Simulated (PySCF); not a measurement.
**Geometry relaxation of C$_{3}$H$_{8}$ClGa**

The run: geometry relaxation of C$_{3}$H$_{8}$ClGa, SMILES C[CH](C)[GaH][Cl]. Method and program: PBE0-D3(BJ)/def2-SVP geometry optimisation, gas phase (PySCF 2.14.0).

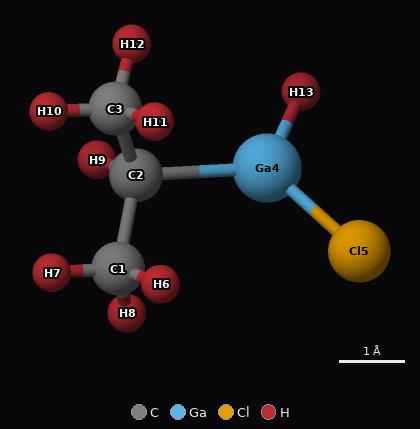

The structure as given in the input (ball-and-stick view, seen at a tilt; atoms are numbered from 1 in the order of the input). Sticks mark near contacts. Bond lengths as drawn: Cl–Ga 2.07 Å, C–C 1.54 to 1.55 Å, C–Ga 2.11 Å, C–H 1.07 to 1.11 Å and Ga–H 1.60 Å.

Input file:
```
{"job": {"xc": "PBE0", "basis": "def2-SVP", "d3": "d3bj", "grid": 1, "shake": 0.01, "kind": "geom"}, "charge": 0, "multiplicity": 1}
C      0.247290    -1.180510    -0.870130
C     -0.142220     0.255120    -0.431980
C     -1.443120     0.263440     0.393660
Ga     1.465880     1.041050     0.691110
Cl     2.829080    -0.169660     1.674350
H      0.468390    -1.770530    -0.010610
H     -0.593930    -1.627150    -1.402260
H      1.109500    -1.133760    -1.543490
H     -0.297320     0.894160    -1.295150
H     -2.260460    -0.120770    -0.176070
H     -1.319230    -0.366000     1.296520
H     -1.662750     1.279840     0.734420
H      1.604720     2.617880     0.929300
```

The first line tells a small driver script what to run in PySCF; the rest is the geometry in Å.

Hardware: 1 CPU thread, shared host.

Command:
```bash
OMP_NUM_THREADS=1 python <driver script> task.json out
```

What the program printed:
```
step   0  E = -2503.20852392  max force = 0.046641
step   1  E = -2503.21965303  max force = 0.016199
step   2  E = -2503.22060238  max force = 0.004951
step   3  E = -2503.22088624  max force = 0.003160
step   4  E = -2503.22096467  max force = 0.000804
step   5  E = -2503.22100531  max force = 0.001680
step   6  E = -2503.22103938  max force = 0.001997
step   7  E = -2503.22107966  max force = 0.001285
step   8  E = -2503.22109597  max force = 0.000292
step   9  E = -2503.22109617  max force = 0.000668
step  10  E = -2503.22109376  max force = 0.000552
step  11  E = -2503.22109317  max force = 0.000263
optimisation converged
```

Trajectory as extended XYZ (Å, eV, eV/Å), 12 frames, from step=0 to step=11:
```
13
Properties=species:S:1:pos:R:3:forces:R:3 step=0 energy=-68115.77343
C     0.2473   -1.1805   -0.8701   -0.5542   1.9069  -0.6570
C    -0.1422    0.2551   -0.4320    0.9759  -0.8497   1.2832
C    -1.4431    0.2634    0.3937    1.8720   0.2835   0.8141
Ga    1.4659    1.0411    0.6911   -2.3984   1.2898  -1.4409
Cl    2.8291   -0.1697    1.6744    1.0058  -1.0322   0.7004
H     0.4684   -1.7705   -0.0106    0.3823  -0.8504   0.8874
H    -0.5939   -1.6272   -1.4023   -0.2284  -0.3490  -0.2631
H     1.1095   -1.1338   -1.5435    0.1739  -0.2793  -0.0688
H    -0.2973    0.8942   -1.2952    0.1591   0.3961  -0.5151
H    -2.2605   -0.1208   -0.1761   -1.0144  -0.3885  -0.6576
H    -1.3192   -0.3660    1.2965   -0.1849   0.0549  -0.1260
H    -1.6627    1.2798    0.7344   -0.3119   0.1815   0.0504
H     1.6047    2.6179    0.9293    0.1231  -0.3636  -0.0069
13
Properties=species:S:1:pos:R:3:forces:R:3 step=1 energy=-68116.07627
C     0.3639   -1.1693   -0.8523   -0.0451   0.0119   0.2818
C    -0.0735    0.2293   -0.4349   -0.1690   0.2115  -0.1144
C    -1.3899    0.2131    0.3518   -0.1492  -0.0482  -0.1256
Ga    1.1896    1.2362    0.7048    0.4339  -0.8330  -0.0730
Cl    2.5860   -0.1016    1.7669   -0.2502   0.3217  -0.0924
H     0.5920   -1.7953    0.0317    0.0219   0.0863  -0.1835
H    -0.4464   -1.6689   -1.4125    0.0243  -0.0032  -0.0068
H     1.2538   -1.1544   -1.4963    0.0714  -0.0148   0.0075
H    -0.2166    0.8511   -1.3430   -0.0232  -0.0678   0.1233
H    -2.2178   -0.2313   -0.2415    0.1803   0.0826   0.1172
H    -1.2970   -0.3830    1.2749   -0.0263  -0.0440  -0.0093
H    -1.7089    1.2261    0.6501   -0.0745  -0.0089  -0.0298
H     1.3691    2.7385    0.9983    0.0057   0.3058   0.1050
13
Properties=species:S:1:pos:R:3:forces:R:3 step=2 energy=-68116.10210
C     0.3502   -1.1674   -0.8623    0.0031  -0.0171   0.0207
C    -0.0779    0.2285   -0.4376   -0.1148   0.0490   0.0721
C    -1.3974    0.2110    0.3468    0.0114   0.0040   0.0045
Ga    1.2300    1.1834    0.6931    0.2431  -0.0780   0.1421
Cl    2.6278   -0.0168    1.8796   -0.2546   0.0905  -0.1833
H     0.5839   -1.8006    0.0085    0.0109  -0.0072  -0.0140
H    -0.4598   -1.6624   -1.4265    0.0286  -0.0273  -0.0113
H     1.2426   -1.1511   -1.5055    0.0224  -0.0130  -0.0029
H    -0.2192    0.8576   -1.3361    0.0180   0.0074   0.0405
H    -2.2155   -0.2238   -0.2554    0.0427   0.0002  -0.0091
H    -1.3145   -0.4022    1.2602   -0.0063  -0.0029  -0.0113
H    -1.7264    1.2181    0.6547    0.0072  -0.0104  -0.0235
H     1.3805    2.7161    0.9782   -0.0117   0.0047  -0.0244
13
Properties=species:S:1:pos:R:3:forces:R:3 step=3 energy=-68116.10983
C     0.3649   -1.1563   -0.8503    0.0305   0.0138  -0.0586
C    -0.0825    0.2387   -0.4367   -0.0848   0.0099   0.0181
C    -1.4015    0.2107    0.3453    0.0407  -0.0031   0.0303
Ga    1.2329    1.1945    0.6770    0.0797   0.0669   0.1625
Cl    2.5402   -0.0811    1.8614   -0.0688   0.0725  -0.0483
H     0.6097   -1.7804    0.0219    0.0088  -0.0162   0.0488
H    -0.4318   -1.6720   -1.4145    0.0047  -0.0043  -0.0092
H     1.2605   -1.1319   -1.4905   -0.0023  -0.0071   0.0005
H    -0.2278    0.8619   -1.3364   -0.0125   0.0039  -0.0286
H    -2.2064   -0.2377   -0.2602   -0.0331  -0.0321  -0.0397
H    -1.3164   -0.3994    1.2604    0.0055   0.0111  -0.0062
H    -1.7472    1.2143    0.6449    0.0179  -0.0042  -0.0126
H     1.4098    2.7290    0.9753    0.0136  -0.1110  -0.0568
13
Properties=species:S:1:pos:R:3:forces:R:3 step=4 energy=-68116.11196
C     0.3758   -1.1518   -0.8450    0.0305   0.0129  -0.0302
C    -0.0871    0.2410   -0.4360    0.0083   0.0073   0.0064
C    -1.4074    0.2032    0.3398    0.0140  -0.0219   0.0048
Ga    1.2277    1.2033    0.6813   -0.0413  -0.0016   0.0319
Cl    2.5051   -0.0729    1.8827    0.0058   0.0139   0.0116
H     0.6228   -1.7710    0.0311   -0.0017  -0.0066   0.0256
H    -0.4116   -1.6778   -1.4130   -0.0016   0.0025   0.0015
H     1.2746   -1.1215   -1.4807   -0.0032   0.0008   0.0047
H    -0.2325    0.8595   -1.3392   -0.0118   0.0063  -0.0111
H    -2.2045   -0.2556   -0.2697   -0.0234  -0.0170  -0.0121
H    -1.3203   -0.4030    1.2571    0.0012   0.0078   0.0019
H    -1.7617    1.2050    0.6333    0.0009   0.0012  -0.0047
H     1.4231    2.7320    0.9562    0.0224  -0.0057  -0.0303
13
Properties=species:S:1:pos:R:3:forces:R:3 step=5 energy=-68116.11307
C     0.3950   -1.1462   -0.8350    0.0159  -0.0047   0.0027
C    -0.0923    0.2415   -0.4345    0.0429  -0.0051  -0.0033
C    -1.4169    0.1863    0.3310   -0.0154  -0.0278  -0.0219
Ga    1.2122    1.2176    0.6853   -0.0864   0.0052  -0.0707
Cl    2.4656   -0.0423    1.9177    0.0547  -0.0428   0.0565
H     0.6421   -1.7583    0.0474   -0.0084   0.0057  -0.0074
H    -0.3795   -1.6852   -1.4088   -0.0004   0.0016   0.0085
H     1.2989   -1.1059   -1.4627    0.0015   0.0035   0.0070
H    -0.2384    0.8532   -1.3428   -0.0114   0.0080   0.0131
H    -2.2029   -0.2896   -0.2822    0.0041   0.0025   0.0146
H    -1.3268   -0.4118    1.2530   -0.0001   0.0024   0.0071
H    -1.7874    1.1849    0.6146   -0.0135   0.0021   0.0006
H     1.4346    2.7462    0.9148    0.0165   0.0493  -0.0067
13
Properties=species:S:1:pos:R:3:forces:R:3 step=6 energy=-68116.11400
C     0.4156   -1.1414   -0.8229   -0.0002  -0.0062   0.0167
C    -0.0976    0.2406   -0.4333    0.0335  -0.0085   0.0003
C    -1.4260    0.1657    0.3237   -0.0197  -0.0175  -0.0199
Ga    1.1949    1.2387    0.6821   -0.0771   0.0135  -0.1027
Cl    2.4312   -0.0046    1.9471    0.0623  -0.0517   0.0610
H     0.6637   -1.7447    0.0656   -0.0064   0.0105  -0.0182
H    -0.3461   -1.6951   -1.4000    0.0013   0.0008   0.0074
H     1.3239   -1.0905   -1.4434    0.0049   0.0028   0.0060
H    -0.2486    0.8447   -1.3462   -0.0083   0.0053   0.0182
H    -2.1995   -0.3308   -0.2900    0.0179   0.0082   0.0196
H    -1.3304   -0.4217    1.2521    0.0002  -0.0004   0.0069
H    -1.8173    1.1596    0.5959   -0.0136  -0.0011   0.0008
H     1.4405    2.7700    0.8671    0.0053   0.0444   0.0040
13
Properties=species:S:1:pos:R:3:forces:R:3 step=7 energy=-68116.11509
C     0.4348   -1.1372   -0.8101   -0.0110  -0.0044   0.0138
C    -0.1040    0.2382   -0.4322    0.0019  -0.0057   0.0034
C    -1.4334    0.1431    0.3210   -0.0127  -0.0004  -0.0036
Ga    1.1773    1.2632    0.6695   -0.0204   0.0095  -0.0661
Cl    2.4105    0.0404    1.9643    0.0301  -0.0248   0.0266
H     0.6861   -1.7300    0.0844    0.0004   0.0070  -0.0135
H    -0.3150   -1.7068   -1.3870    0.0031  -0.0011   0.0013
H     1.3459   -1.0757   -1.4252    0.0054   0.0001   0.0028
H    -0.2647    0.8337   -1.3489   -0.0030   0.0001   0.0096
H    -2.1936   -0.3764   -0.2898    0.0155   0.0036   0.0135
H    -1.3292   -0.4310    1.2567    0.0019  -0.0018   0.0039
H    -1.8478    1.1312    0.5805   -0.0060  -0.0037  -0.0006
H     1.4374    2.7979    0.8144   -0.0052   0.0215   0.0088
13
Properties=species:S:1:pos:R:3:forces:R:3 step=8 energy=-68116.11554
C     0.4433   -1.1358   -0.8035   -0.0101  -0.0008   0.0042
C    -0.1091    0.2359   -0.4321   -0.0139   0.0001   0.0016
C    -1.4357    0.1302    0.3251    0.0006   0.0081   0.0087
Ga    1.1695    1.2790    0.6541    0.0150   0.0024  -0.0127
Cl    2.4088    0.0686    1.9614   -0.0006   0.0041  -0.0084
H     0.7000   -1.7211    0.0938    0.0039   0.0011  -0.0023
H    -0.3008   -1.7157   -1.3773    0.0023  -0.0011  -0.0021
H     1.3542   -1.0685   -1.4183    0.0025  -0.0007  -0.0002
H    -0.2799    0.8250   -1.3511   -0.0008  -0.0035  -0.0003
H    -2.1893   -0.4045   -0.2797    0.0048  -0.0040   0.0049
H    -1.3223   -0.4342    1.2656    0.0032  -0.0009   0.0023
H    -1.8635    1.1147    0.5766    0.0009  -0.0030  -0.0008
H     1.4291    2.8168    0.7832   -0.0078  -0.0017   0.0053
13
Properties=species:S:1:pos:R:3:forces:R:3 step=9 energy=-68116.11554
C     0.4465   -1.1357   -0.7999   -0.0042   0.0007  -0.0031
C    -0.1147    0.2335   -0.4330   -0.0158   0.0054  -0.0057
C    -1.4348    0.1215    0.3344    0.0091   0.0094   0.0133
Ga    1.1651    1.2918    0.6356    0.0343  -0.0076   0.0320
Cl    2.4179    0.0907    1.9438   -0.0233   0.0246  -0.0319
H     0.7113   -1.7143    0.0991    0.0044  -0.0028   0.0051
H    -0.2948   -1.7243   -1.3683    0.0004  -0.0008  -0.0029
H     1.3553   -1.0645   -1.4177   -0.0011  -0.0006  -0.0025
H    -0.2971    0.8159   -1.3538   -0.0008  -0.0058  -0.0060
H    -2.1860   -0.4267   -0.2606   -0.0045  -0.0084  -0.0001
H    -1.3096   -0.4332    1.2792    0.0034   0.0002   0.0018
H    -1.8716    1.1036    0.5794    0.0039  -0.0014   0.0002
H     1.4168    2.8320    0.7594   -0.0058  -0.0130  -0.0001
13
Properties=species:S:1:pos:R:3:forces:R:3 step=10 energy=-68116.11548
C     0.4456   -1.1361   -0.8002   -0.0012   0.0003  -0.0026
C    -0.1170    0.2328   -0.4339   -0.0072   0.0063  -0.0093
C    -1.4332    0.1203    0.3399    0.0082   0.0045   0.0100
Ga    1.1650    1.2949    0.6288    0.0254  -0.0090   0.0284
Cl    2.4226    0.0951    1.9326   -0.0178   0.0206  -0.0247
H     0.7148   -1.7126    0.0989    0.0027  -0.0023   0.0045
H    -0.2960   -1.7272   -1.3655   -0.0009  -0.0003  -0.0015
H     1.3524   -1.0642   -1.4210   -0.0025   0.0003  -0.0025
H    -0.3040    0.8127   -1.3553   -0.0023  -0.0045  -0.0047
H    -2.1857   -0.4315   -0.2500   -0.0055  -0.0071   0.0007
H    -1.3023   -0.4313    1.2858    0.0028   0.0007   0.0023
H    -1.8707    1.1023    0.5837    0.0022  -0.0003   0.0011
H     1.4128    2.8353    0.7540   -0.0039  -0.0093  -0.0017
13
Properties=species:S:1:pos:R:3:forces:R:3 step=11 energy=-68116.11546
C     0.4452   -1.1363   -0.8008   -0.0015  -0.0008   0.0015
C    -0.1174    0.2326   -0.4343   -0.0019   0.0068  -0.0105
C    -1.4323    0.1204    0.3416    0.0041   0.0002   0.0062
Ga    1.1650    1.2952    0.6277    0.0135  -0.0069   0.0135
Cl    2.4228    0.0963    1.9300   -0.0072   0.0103  -0.0128
H     0.7156   -1.7125    0.0982    0.0014  -0.0004   0.0010
H    -0.2969   -1.7279   -1.3652   -0.0009   0.0000  -0.0004
H     1.3512   -1.0643   -1.4227   -0.0023   0.0007  -0.0022
H    -0.3057    0.8117   -1.3559   -0.0028  -0.0033  -0.0023
H    -2.1860   -0.4321   -0.2466   -0.0022  -0.0040   0.0034
H    -1.2997   -0.4305    1.2877    0.0023   0.0008   0.0026
H    -1.8694    1.1026    0.5854    0.0007  -0.0004   0.0015
H     1.4120    2.8353    0.7529   -0.0033  -0.0030  -0.0014
```

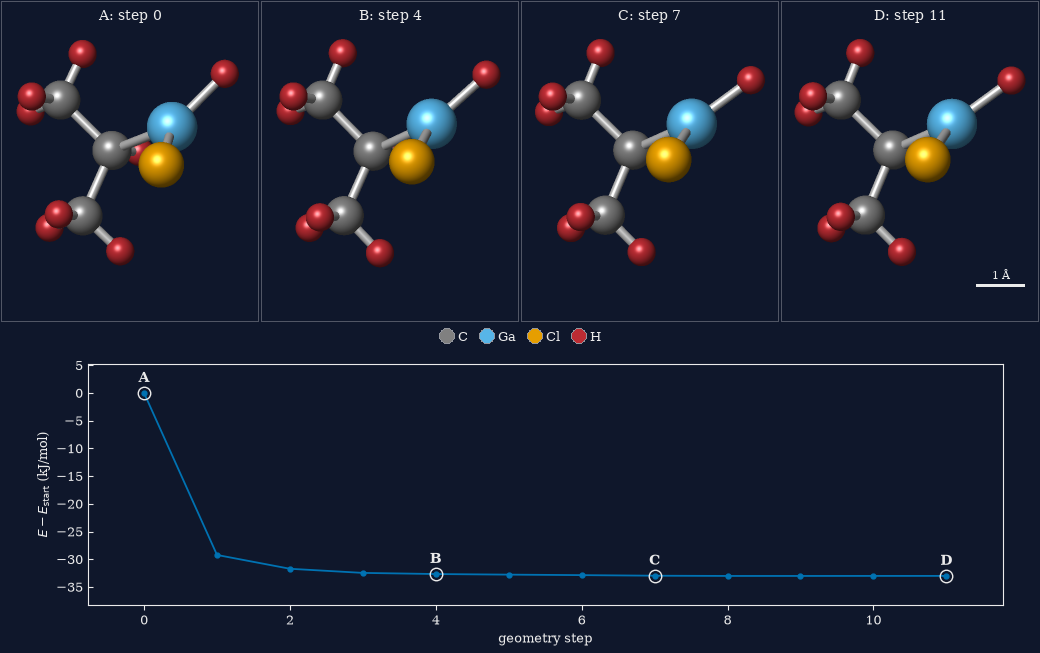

Frames of the relaxation (ball-and-stick view, seen at a tilt) above the curves, on which the letters mark them (steps are counted from 0).

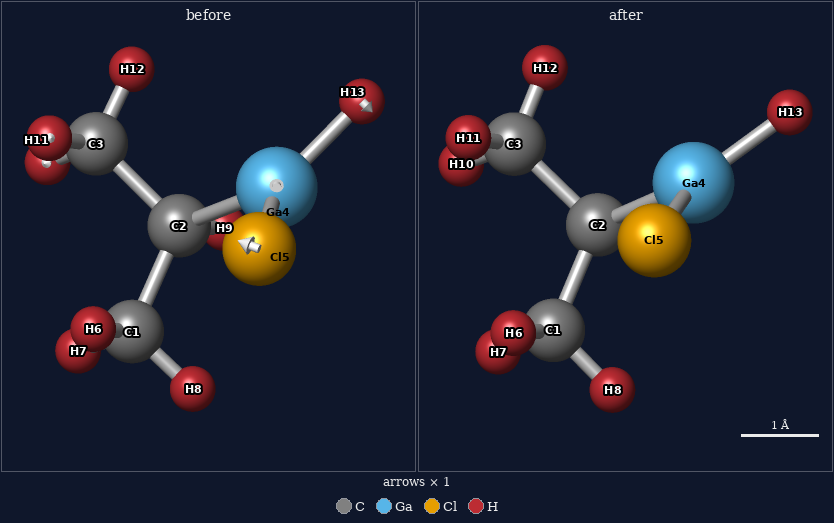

Before (left) and after (right) the relaxation, at one scale (ball-and-stick view, seen at a tilt). The white arrows give the displacements, at true length. Over 11 geometry steps the energy falls by 33.0 kJ/mol. Largest force component: 2.4 eV/Å at the start, 0.013 eV/Å at the end. Cl5 moves most after the best rigid fit: 0.32 Å. By element the largest moves are Cl 0.32 Å, H 0.20 Å, Ga 0.17 Å, C 0.08 Å. Among the contacts that change: C2–Ga4 2.113 → 1.975 Å, Ga4–Cl5 2.071 → 2.171 Å, Ga4–H13 1.601 → 1.565 Å, C1–H6 1.066 → 1.102 Å. Among the angles that change: C2–Ga4–H13 120.8° → 132.5°, C2–Ga4–Cl5 122.4° → 113.7°, C1–C2–Ga4 107.7° → 111.9°. (Atoms are counted from 1 in the order of the input.)

Results in brief:

```json
{"quantity": "outcome", "value": "converged"}
{"quantity": "total energy", "value": "−2503.221093 hartree"}
{"quantity": "dipole moment", "value": "2.55 D"}
{"quantity": "point group", "value": "C1"}
{"quantity": "wall time", "value": "83 s"}
{"quantity": "peak memory", "value": "0.52 GiB"}
```

Hardware: one thread of Arm Neoverse V2. The machine was shared with other jobs.
